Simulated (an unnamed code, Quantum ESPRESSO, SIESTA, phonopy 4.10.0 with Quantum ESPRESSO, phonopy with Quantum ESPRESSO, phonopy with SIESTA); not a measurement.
**InSnH3 (Pm-3m): converging finite-displacement phonons**

Aim: how the phonons of InSnH3 (Pm-3m) from displaced cells move with one setting.

Method: DFT LDA, plane waves, GBRV ultrasoft pseudopotentials (first level), in Quantum ESPRESSO 7.5.

The structure was built from a prototype and need not be the compound's stable phase.

## Step 1: The starting structure

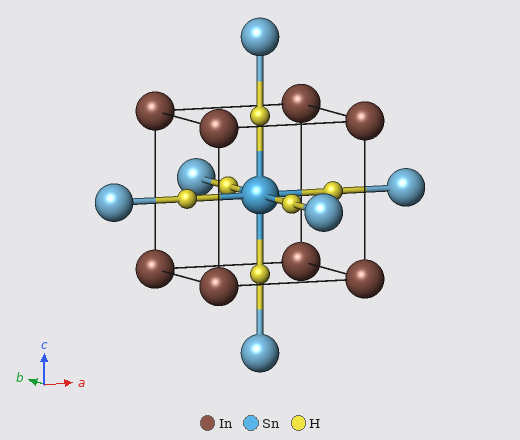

The starting structure, seen slightly off an axis (indium brown, tin blue, hydrogen yellow). Some periodic images of atoms are drawn too.

## Step 2: A first look

A cheap run with smearing and empty bands tells whether the crystal has a gap, which sets the smearing width and the k meshes later on.

This step: DFT LDA, scalar-relativistic, plane waves, PAW; PAW set soft_1 (unnamed code).

input.yaml reads:

```yaml
crystal:
  lattice:
    - [4.802, 0.0, 0.0]
    - [0.0, 4.802, 0.0]
    - [0.0, 0.0, 4.802]
  atoms:
    - { symbol: In, position: [0.0, 0.0, 0.0] }
    - { symbol: Sn, position: [0.5, 0.5, 0.5] }
    - { symbol: H, position: [0.5, 0.5, 0.0] }
    - { symbol: H, position: [0.5, 0.0, 0.5] }
    - { symbol: H, position: [0.0, 0.5, 0.5] }
kpoints:
  mp_grid: { grid: [4, 4, 4] }
hamiltonian:
  xc: lda
  pseudopotentials: { kind: paw, paw: { folder: soft_1 }, xc_functional: pbe }
scf:
  occupations: { method: gaussian, width: 0.1 }
output:
  forces: true
  stress: true
  eigenvalues: true
```

Run with:

```sh
$ dft run input.yaml --threads 4 --pin off --max-ram 9216MiB --backend cpu --events-out ev --progress --plain --runs-dir out
```

Numbers of over 12 decimals in the logs are rounded to 6 here.

The log of the run:

```text
Engine: dft, x86_64-unknown-linux-gnu
Pseudopotentials: kind: paw
Pseudopotential: In, paw, valence charge 13, recommended cutoff 420 eV (normal), soft_1/In.paw
Pseudopotential: Sn, paw, valence charge 14, recommended cutoff 420 eV (normal), soft_1/Sn.paw
Pseudopotential: H, paw, valence charge 1, recommended cutoff 420 eV (normal), soft_1/H.paw
Functional definition: SPW92
  exchange = slater_x
  correlation = pw_c
Crystal: 5 atoms, lattice volume = 110.730 Å³
Basis set: ecut = 420 eV, 2109 PW (Γ)
Bands: 20, of which v1, the nominal top of the filled ones, is band 15 counted from 1 (14 counted from 0)
Symmetry: 48 space group operations
Space group: Pm-3m (ITA 221), of the structure as read, at distance tolerance 4.8e-5 Å
k-points: 10 of 64
Non-local potential: In, projectors of the file, l = 0: 2, l = 1: 2, l = 2: 2, l = 3: 1
Non-local potential: Sn, projectors of the file, l = 0: 2, l = 1: 2, l = 2: 2, l = 3: 1
[...]
--- Forces (eV/Å), atoms counted from 1 ---
  atom   1  In     0.00000000     0.00000000     0.00000000
  atom   2  Sn     0.00000000    -0.00000000     0.00000000
  atom   3  H     -0.00000000    -0.00000000    -0.00000000
  atom   4  H      0.00000000    -0.00000000     0.00000000
  atom   5  H      0.00000000     0.00000000    -0.00000000
  max |Σ_I F_I| component: 1.01e-29 eV/Å
--- Stress (GPa, compression-positive) ---
       -7.318647      -0.000000      -0.000000
        0.000000      -7.318647       0.000000
        0.000000       0.000000      -7.318647
  P = ⅓ Tr σ = -7.3186 GPa (-73.186 kbar)
--- Band table (eV; the first three rows and the last of 10) ---
  k-point 0: bands = [... 11 lower, -0.6999, 1.9052, 1.9052, 3.3480, 3.3480, 3.3480, 5.7054, 7.2636, ... 1 higher]
  k-point 1: bands = [... 11 lower, -1.2778, 0.9905, 1.9690, 3.6873, 3.6873, 4.1974, 5.5156, 6.5579, ... 1 higher]
  k-point 2: bands = [... 11 lower, -2.1762, 1.1162, 2.0367, 3.1444, 4.2710, 4.2710, 5.6233, 5.6233, ... 1 higher]
  k-point 9: bands = [... 11 lower, -0.6762, -0.1406, -0.1406, -0.1406, 3.6044, 3.6044, 3.6044, 9.7314, ... 1 higher]
[key lines of the parts left out:]
SCF converged after 7 iterations
Free energy (F): -11379.948675 eV
Fermi energy:    3.623137 eV
```

Run time: 1.5 s. Hardware: 4 threads of Intel Xeon at 2.50GHz (Skylake/Cascade Lake), shared host; peak memory 0.37 GiB.

Numbers from this step:

```yaml
pressure: -7.319 GPa
volume_per_atom: 22.15 Å³
gap_on_the_k_mesh: 0 eV
```

No gap opens on this mesh, so smearing is kept; the start stands at -7.3 GPa.

## Step 3: Relaxing the cell, Quantum ESPRESSO LDA

A level has its own equilibrium cell, which is sought here; levels that aren't relaxed below take the first one's cell. Plane waves with GBRV ultrasoft potentials: the basis doesn't move with the atoms and converges with the cutoff.

This step: DFT LDA, plane waves, GBRV ultrasoft pseudopotentials (Quantum ESPRESSO 7.5).

relax.py reads:

```python
import os
import numpy as np
from ase.io import read, write
from ase.calculators.espresso import Espresso, EspressoProfile
from ase.constraints import FixSymmetry
from ase.optimize import BFGS
from ase.filters import FrechetCellFilter

def calculator(label):
    return Espresso(profile=EspressoProfile(command='mpirun -n 4 pw.x -nk 4', pseudo_dir=os.path.abspath('pseudo')), directory=label,
                    pseudopotentials={'In': 'In.upf', 'Sn': 'Sn.upf', 'H': 'H.upf'}, kpts=(8, 8, 8),
                    input_data=dict(ecutwfc=54.0, ecutrho=324.0, occupations='smearing', smearing='fd', degauss=0.00735, conv_thr=1e-10,
                                    mixing_beta=0.7, electron_maxstep=200, tprnfor=True, tstress=True, disk_io='none'))

atoms = read('POSCAR')
atoms.set_constraint(FixSymmetry(atoms, symprec=1e-3))
atoms.calc = calculator('relax')
opt = BFGS(FrechetCellFilter(atoms), trajectory='relax.traj')
if not opt.run(fmax=0.002, steps=80):
    raise RuntimeError('relaxation not converged')
print('cell', atoms.cell.cellpar().round(4), 'volume per atom', round(atoms.get_volume() / len(atoms), 4))
```

POSCAR reads:

```
In Sn H 
 1.0000000000000000
     4.8019999999999996    0.0000000000000000    0.0000000000000000
     0.0000000000000000    4.8019999999999996    0.0000000000000000
     0.0000000000000000    0.0000000000000000    4.8019999999999996
 In  Sn  H  
   1   1   3
Direct
  0.0000000000000000  0.0000000000000000  0.0000000000000000
  0.5000000000000000  0.5000000000000000  0.5000000000000000
  0.5000000000000000  0.5000000000000000  0.0000000000000000
  0.5000000000000000  0.0000000000000000  0.5000000000000000
  0.0000000000000000  0.5000000000000000  0.5000000000000000
```

Run with:

```sh
$ python relax.py
```

The log of the run:

```text
[clock times left out]
Step          Energy          fmax
BFGS:    0    -4016.419767        1.105475
BFGS:    1    -4016.469577        1.094466
BFGS:    2    -4017.048925        0.931171
BFGS:    3    -4017.509903        0.701783
BFGS:    4    -4017.814050        0.402758
BFGS:    5    -4017.907482        0.005546
BFGS:    6    -4017.907986        0.000836
cell [ 4.0813  4.0813  4.0813 90.     90.     90.    ] volume per atom 13.5965
```

Hardware: 4 MPI ranks.

Relaxation path:

```csv
step,energy less that of the first step (eV),volume (Å³)
1,0.0000,110.73
2,-0.0498,109.69
3,-0.6292,97.28
4,-1.0901,86.28
5,-1.3943,76.53
6,-1.4877,67.87
7,-1.4882,67.98
```

```csv
cell as run,before,after,change
a (Å),4.802,4.081,-15.0 %
b (Å),4.802,4.081,-15.0 %
c (Å),4.802,4.081,-15.0 %
volume (Å³/atom),22.15,13.60,-38.6 %
```

The relaxed structure:

```
CELL_PARAMETERS angstrom
4.08131 0.00000 0.00000
0.00000 4.08131 0.00000
0.00000 0.00000 4.08131
ATOMIC_POSITIONS crystal
In 0.00000 0.00000 0.00000
Sn 0.50000 0.50000 0.50000
H 0.50000 0.50000 0.00000
H 0.50000 0.00000 0.50000
H 0.00000 0.50000 0.50000
```

Numbers from this step:

```
volume per atom : 13.60 Å³
```

The cutoff is raised for this step, since the stress converges more slowly than the forces and a low one would shrink the cell.

## Step 4: Forces on displaced atoms, Quantum ESPRESSO LDA (own cell)

At the zone centre all cells move alike, so single atoms of the unit cell are moved, by 0.02 Å along the few directions that symmetry leaves unlike. A plane-wave run of another program serves as the yardstick of the series.

forces.py reads:

```python
import os
import numpy as np
from ase.io import read, write
from ase.calculators.espresso import Espresso, EspressoProfile
from glob import glob

def calculator(label):
    return Espresso(profile=EspressoProfile(command='mpirun -n 4 pw.x -nk 4', pseudo_dir=os.path.abspath('pseudo')), directory=label,
                    pseudopotentials={'In': 'In.upf', 'Sn': 'Sn.upf', 'H': 'H.upf'}, kpts=(8, 8, 8),
                    input_data=dict(ecutwfc=40.0, ecutrho=240.0, occupations='smearing', smearing='fd', degauss=0.00735, conv_thr=1e-10,
                                    mixing_beta=0.7, electron_maxstep=200, tprnfor=True, tstress=False, disk_io='none'))

forces = []
for name in sorted(glob('POSCAR-*')):
    atoms = read(name, format='vasp')
    atoms.calc = calculator(name.replace('POSCAR', 'disp'))
    forces.append(atoms.get_forces())
    print(name, 'energy', round(atoms.get_potential_energy(), 6), 'eV  largest force', round(float(abs(forces[-1]).max()), 5), 'eV/A', flush=True)
np.save('forces.npy', np.array(forces))
```

POSCAR reads:

```
In Sn H 
 1.0000000000000000
     4.0813071999999986    0.0000000000000000    0.0000000000000000
     0.0000000000000000    4.0813071999999986    0.0000000000000000
     0.0000000000000000    0.0000000000000000    4.0813071999999986
 In  Sn  H  
   1   1   3
Direct
  0.0000000000000000  0.0000000000000000  0.0000000000000000
  0.5000000000000000  0.5000000000000000  0.5000000000000000
  0.5000000000000000  0.5000000000000000  0.0000000000000000
  0.5000000000000000  0.0000000000000000  0.5000000000000000
  0.0000000000000000  0.5000000000000000  0.5000000000000000
```

displace.py reads:

```python
import phonopy
from phonopy.interface.calculator import read_crystal_structure, write_supercells_with_displacements

cell, info = read_crystal_structure('POSCAR', interface_mode='vasp')
ph = phonopy.Phonopy(cell, supercell_matrix=[1, 1, 1], primitive_matrix='P')
ph.generate_displacements(distance=0.02)
write_supercells_with_displacements('vasp', ph.supercell, ph.supercells_with_displacements)
ph.save('phonopy_disp.yaml')
print(len(ph.supercells_with_displacements), 'displaced supercells of', len(ph.supercell), 'atoms')
```

Run with:

```sh
$ python displace.py
$ python forces.py
```

The log of the run:

```text
POSCAR-001 energy -4017.732791 eV  largest force 0.0248 eV/A
POSCAR-002 energy -4017.732606 eV  largest force 0.04346 eV/A
POSCAR-003 energy -4017.732945 eV  largest force 0.00705 eV/A
```

Hardware: 4 MPI ranks.

The largest force components lie between 0.0070 and 0.043 eV/Å. The forces are taken at 40 Ry, well under the cutoff of the relaxation, so they carry a larger basis error.

## Step 5: Force constants by phonopy, Quantum ESPRESSO LDA (own cell)

Forces over shifts give the constants, symmetry fills in the rest, and the drift of the forces is removed so that the acoustic modes vanish at Γ.

phonons.py reads:

```python
import numpy as np
import phonopy

ph = phonopy.load('phonopy_disp.yaml', produce_fc=False, is_nac=False)
f = np.load('forces.npy')
ph.forces = f - f.mean(axis=1, keepdims=True)
ph.produce_force_constants()
ph.symmetrize_force_constants()
ph.run_qpoints([[0, 0, 0]])
print('THz', np.round(ph.qpoints.frequencies[0], 3))
ph.set_irreps([0, 0, 0], degeneracy_tolerance=0.05)
ph.show_irreps()
```

Run with:

```sh
$ python phonons.py
```

The log of the run:

```text
THz [-0.    -0.    -0.     2.021  2.021  2.021  7.013  7.013  7.013  8.864
  8.864  8.864 11.134 11.134 11.134]

-------------------------------
  Irreducible representations
-------------------------------
q-point: [0. 0. 0.]
Point group: m-3m
Point group at q-point: m-3m

Original rotation matrices:

     1         2         3         4         5         6
 --------  --------  --------  --------  --------  --------
  1  0  0  -1  0  0   0 -1  0   0  1  0  -1  0  0   1  0  0
  0  1  0   0 -1  0   1  0  0  -1  0  0   0 -1  0   0  1  0
  0  0  1   0  0 -1   0  0  1   0  0 -1   0  0  1   0  0 -1

     7         8         9        10        11        12
 --------  --------  --------  --------  --------  --------
  0  1  0   0 -1  0   1  0  0  -1  0  0   0 -1  0   0  1  0
 -1  0  0   1  0  0   0 -1  0   0  1  0  -1  0  0   1  0  0
  0  0  1   0  0 -1   0  0 -1   0  0  1   0  0 -1   0  0  1

    13        14        15        16        17        18
 --------  --------  --------  --------  --------  --------
 -1  0  0   1  0  0   0  1  0   0 -1  0   0  0  1   0  0 -1
  0  1  0   0 -1  0   1  0  0  -1  0  0   1  0  0  -1  0  0
  0  0 -1   0  0  1   0  0 -1   0  0  1   0  1  0   0 -1  0

    19        20        21        22        23        24
 --------  --------  --------  --------  --------  --------
  0  0  1   0  0 -1   0  0  1   0  0 -1   0  0  1   0  0 -1
  0 -1  0   0  1  0  -1  0  0   1  0  0   0  1  0   0 -1  0
  1  0  0  -1  0  0   0 -1  0   0  1  0  -1  0  0   1  0  0

    25        26        27        28        29        30
 --------  --------  --------  --------  --------  --------
  0  0 -1   0  0  1   0  0 -1   0  0  1   0  0 -1   0  0  1
  1  0  0  -1  0  0   0 -1  0   0  1  0  -1  0  0   1  0  0
  0 -1  0   0  1  0  -1  0  0   1  0  0   0  1  0   0 -1  0

    31        32        33        34        35        36
 --------  --------  --------  --------  --------  --------
  0  0 -1   0  0  1   0  1  0   0 -1  0   1  0  0  -1  0  0
[...]
37        38        39        40        41        42
 --------  --------  --------  --------  --------  --------
[...]
43        44        45        46        47        48
 --------  --------  --------  --------  --------  --------
[...]
Transformation matrix:

 1.000  0.000  0.000
 0.000  1.000  0.000
 0.000  0.000  1.000

Rotation matrices after transformation matrix:

     E         i        C4        S4       C4^2       sgh
 --------  --------  --------  --------  --------  --------
[...]
C4        S4       C4^2       sgh       C2        sgd
 --------  --------  --------  --------  --------  --------
[...]
C4^2       sgh       C2        sgd       C3        S6
 --------  --------  --------  --------  --------  --------
[...]
C2        sgd       C3        S6        C4        S4
 --------  --------  --------  --------  --------  --------
[...]
C3        S6        C2        sgd       C3        S6
 --------  --------  --------  --------  --------  --------
[...]
C4        S4        C3        S6        C4        S4
 --------  --------  --------  --------  --------  --------
[...]
0  1  0   0 -1  0   0  0  1   0  0 -1   0  0  1   0  0 -1
  1  0  0  -1  0  0   1  0  0  -1  0  0   0 -1  0   0  1  0

    C3        S6        C2        sgd       C3        S6
 --------  --------  --------  --------  --------  --------
  0 -1  0   0  1  0  -1  0  0   1  0  0   0 -1  0   0  1  0
  0  0  1   0  0 -1   0  0  1   0  0 -1   0  0 -1   0  0  1
 -1  0  0   1  0  0   0  1  0   0 -1  0   1  0  0  -1  0  0

    C2        sgd       C3        S6        C4        S4
 --------  --------  --------  --------  --------  --------
 -1  0  0   1  0  0   0  1  0   0 -1  0   1  0  0  -1  0  0
  0  0 -1   0  0  1   0  0 -1   0  0  1   0  0 -1   0  0  1
  0 -1  0   0  1  0  -1  0  0   1  0  0   0  1  0   0 -1  0

Character table:

  1 (  -0.000): T1u
    ( 3,   0.0) ( 3, 180.0) ( 1,   0.0) ( 1, 180.0) ( 1, 180.0) ( 1,   0.0)
    ( 1,   0.0) ( 1, 180.0) ( 1, 180.0) ( 1,   0.0) ( 1, 180.0) ( 1,   0.0)
    ( 1, 180.0) ( 1,   0.0) ( 1, 180.0) ( 1,   0.0) ( 0,   0.0) ( 0,   0.0)
    ( 1, 180.0) ( 1,   0.0) ( 0,   0.0) ( 0,   0.0) ( 1,   0.0) ( 1, 180.0)
    ( 0,   0.0) ( 0,   0.0) ( 1, 180.0) ( 1,   0.0) ( 0,   0.0) ( 0,   0.0)
    ( 1,   0.0) ( 1, 180.0) ( 0,   0.0) ( 0,   0.0) ( 1,   0.0) ( 1, 180.0)
    ( 0,   0.0) ( 0,   0.0) ( 1, 180.0) ( 1,   0.0) ( 0,   0.0) ( 0,   0.0)
    ( 1, 180.0) ( 1,   0.0) ( 0,   0.0) ( 0,   0.0) ( 1,   0.0) ( 1, 180.0)

  4 (   2.021): T1u
    ( 3,   0.0) ( 3, 180.0) ( 1,   0.0) ( 1, 180.0) ( 1, 180.0) ( 1,   0.0)
    ( 1,   0.0) ( 1, 180.0) ( 1, 180.0) ( 1,   0.0) ( 1, 180.0) ( 1,   0.0)
    ( 1, 180.0) ( 1,   0.0) ( 1, 180.0) ( 1,   0.0) ( 0,   0.0) ( 0,   0.0)
    ( 1, 180.0) ( 1,   0.0) ( 0,   0.0) ( 0,   0.0) ( 1,   0.0) ( 1, 180.0)
    ( 0,   0.0) ( 0,   0.0) ( 1, 180.0) ( 1,   0.0) ( 0,   0.0) ( 0,   0.0)
    ( 1,   0.0) ( 1, 180.0) ( 0,   0.0) ( 0,   0.0) ( 1,   0.0) ( 1, 180.0)
    ( 0,   0.0) ( 0,   0.0) ( 1, 180.0) ( 1,   0.0) ( 0,   0.0) ( 0,   0.0)
    ( 1, 180.0) ( 1,   0.0) ( 0,   0.0) ( 0,   0.0) ( 1,   0.0) ( 1, 180.0)

  7 (   7.013): T1u
[...]
10 (   8.864): T2u
[...]
13 (  11.134): T1u
    ( 3,   0.0) ( 3, 180.0) ( 1,   0.0) ( 1, 180.0) ( 1, 180.0) ( 1,   0.0)
    ( 1,   0.0) ( 1, 180.0) ( 1, 180.0) ( 1,   0.0) ( 1, 180.0) ( 1,   0.0)
    ( 1, 180.0) ( 1,   0.0) ( 1, 180.0) ( 1,   0.0) ( 0,   0.0) ( 0,   0.0)
    ( 1, 180.0) ( 1,   0.0) ( 0,   0.0) ( 0,   0.0) ( 1,   0.0) ( 1, 180.0)
    ( 0,   0.0) ( 0,   0.0) ( 1, 180.0) ( 1,   0.0) ( 0,   0.0) ( 0,   0.0)
    ( 1,   0.0) ( 1, 180.0) ( 0,   0.0) ( 0,   0.0) ( 1,   0.0) ( 1, 180.0)
    ( 0,   0.0) ( 0,   0.0) ( 1, 180.0) ( 1,   0.0) ( 0,   0.0) ( 0,   0.0)
    ( 1, 180.0) ( 1,   0.0) ( 0,   0.0) ( 0,   0.0) ( 1,   0.0) ( 1, 180.0)
```

Numbers from this step:

| Item | Value |
| --- | --- |
| highest optical zone-centre mode (no LO-TO term) | 371.4 cm⁻¹ |
| lowest optical zone-centre mode | 67.41 cm⁻¹ |

No LO-TO term; unit eigenvectors of the mass-weighted matrix. Modes at Γ, with each element's share of the kinetic energy:

| mode | frequency (cm⁻¹) | symmetry | In % | Sn % | H % |
| --- | --- | --- | --- | --- | --- |
| 1 | 0.0 | T1u | 49 | 50 | 1 |
| 2 | 0.0 | T1u | 49 | 50 | 1 |
| 3 | 0.0 | T1u | 49 | 50 | 1 |
| 4 | 67.4 | T1u | 51 | 45 | 4 |
| 5 | 67.4 | T1u | 51 | 45 | 4 |
| 6 | 67.4 | T1u | 51 | 45 | 4 |
| 7 | 233.9 | T1u | 0 | 4 | 96 |
| 8 | 233.9 | T1u | 0 | 4 | 96 |
| 9 | 233.9 | T1u | 0 | 4 | 96 |
| 10 | 295.7 | T2u | 0 | 0 | 100 |
| 11 | 295.7 | T2u | 0 | 0 | 100 |
| 12 | 295.7 | T2u | 0 | 0 | 100 |
| 13 | 371.4 | T1u | 0 | 1 | 99 |
| 14 | 371.4 | T1u | 0 | 1 | 99 |
| 15 | 371.4 | T1u | 0 | 1 | 99 |

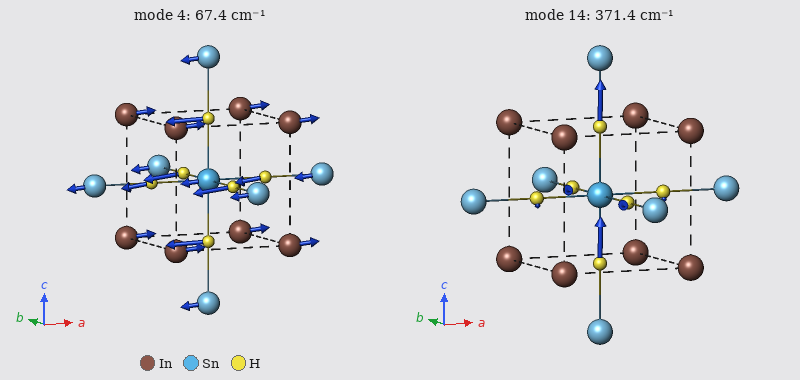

Displacement patterns of modes 4 and 14 at Γ; arrows are exaggerated. Some periodic images of atoms are drawn too.

The lowest optical mode at Γ lies at 67 cm⁻¹.

## Step 6: Displaced cells, shift 0.02 Å

A small shift can drown in the noise of the forces and a large one picks up anharmonic terms, so the shift is scanned. Strictly confined atomic orbitals (DZP) keep the basis small; forces then carry an error of the basis and a ripple from the real-space grid.

This step: DFT LDA, numerical atomic orbitals (DZP), PseudoDojo norm-conserving pseudopotentials converted to PSML (SIESTA 5.4.2).

forces.py reads:

```python
import os
import numpy as np
from ase.io import read, write
from ase.units import Rydberg
from ase.calculators.siesta import Siesta
from ase.calculators.siesta.parameters import Species
from glob import glob

def calculator(label):
    return Siesta(label='siesta', directory=label, command='mpirun -n 4 siesta < PREFIX.fdf > PREFIX.out', xc='PW92', basis_set='DZP',
                  energy_shift=0.02 * Rydberg, mesh_cutoff=800 * Rydberg, spin='non-polarized', pseudo_path=os.path.abspath('pseudo'), symlink_pseudos=True,
                  species=[Species(symbol=e, basis_set='DZP', pseudopotential=e + '.psml') for e in ['In', 'Sn', 'H']],
                  fdf_arguments={'kgrid.MonkhorstPack': ['10 0 0 0.0', '0 10 0 0.0', '0 0 10 0.0'], 'SCF.DM.Tolerance': 1e-6, 'MaxSCFIterations': 200, 'SCF.MustConverge': True,
                                 'ElectronicTemperature': '0.1 eV', 'SCF.Mixer.Weight': 0.2, 'SCF.Mixer.History': 8, 'Diag.ParallelOverK': True,
                                 'Grid.CellSampling': ['0.5 0.5 0.0', '0.5 0.0 0.5', '0.0 0.5 0.5']})

forces = []
for name in sorted(glob('POSCAR-*')):
    atoms = read(name, format='vasp')
    atoms.calc = calculator(name.replace('POSCAR', 'disp'))
    forces.append(atoms.get_forces())
    print(name, 'energy', round(atoms.get_potential_energy(), 6), 'eV  largest force', round(float(abs(forces[-1]).max()), 5), 'eV/A', flush=True)
np.save('forces.npy', np.array(forces))
```

POSCAR is that of step 4.

displace.py is that of step 4.

Run with:

```sh
$ python displace.py
$ python forces.py
```

The log of the run:

```text
POSCAR-001 energy -3982.639329 eV  largest force 0.03485 eV/A
POSCAR-002 energy -3982.639118 eV  largest force 0.05135 eV/A
POSCAR-003 energy -3982.639564 eV  largest force 0.00482 eV/A
```

The largest force components lie between 0.0048 and 0.051 eV/Å; forces this small want a tight SCF.

[end of part 1 of 3]

[Host names and launcher messages were left out of these logs when they were recorded.]

[Logs are printed without paths, hosts, clocks, repeated set-up lines and the standing remarks that a program may print on its own settings, such as how far it seeks lower states.]

[Hosts, paths, dates, database ids (printed as entryN), source tags and the programs' standing remarks are cut or masked in the printed files.]
